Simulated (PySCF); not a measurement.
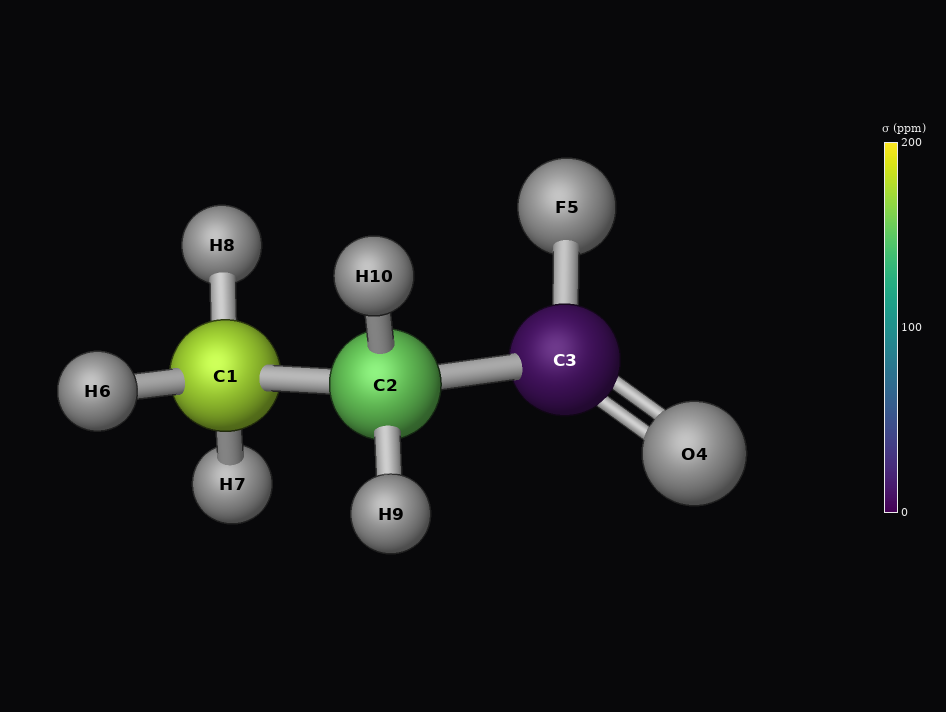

Atoms are coloured by their isotropic NMR shieldings (C only, the others grey). Computed geometry: PBE0-D3(BJ)/def2-SVP optimisation. No frequency run is at hand to confirm it as a minimum. Level of theory: GIAO PBE0/pcSseg-1 NMR shielding, non-relativistic, IEF-PCM dimethylsulfoxide (PySCF 2.14.0).

List the isotropic NMR shieldings of the C atoms.

| atom | σ (ppm) |
| --- | --- |
| C1 | 173.9 |
| C2 | 154.2 |
| C3 | 10.1 |

Timing: the PBE0/pcSseg-1 NMR shielding run behind this (10 atoms in its input) needed 5.8 s on one thread of Arm Neoverse V2, with a peak memory of 0.55 GiB. The host was shared with other jobs.
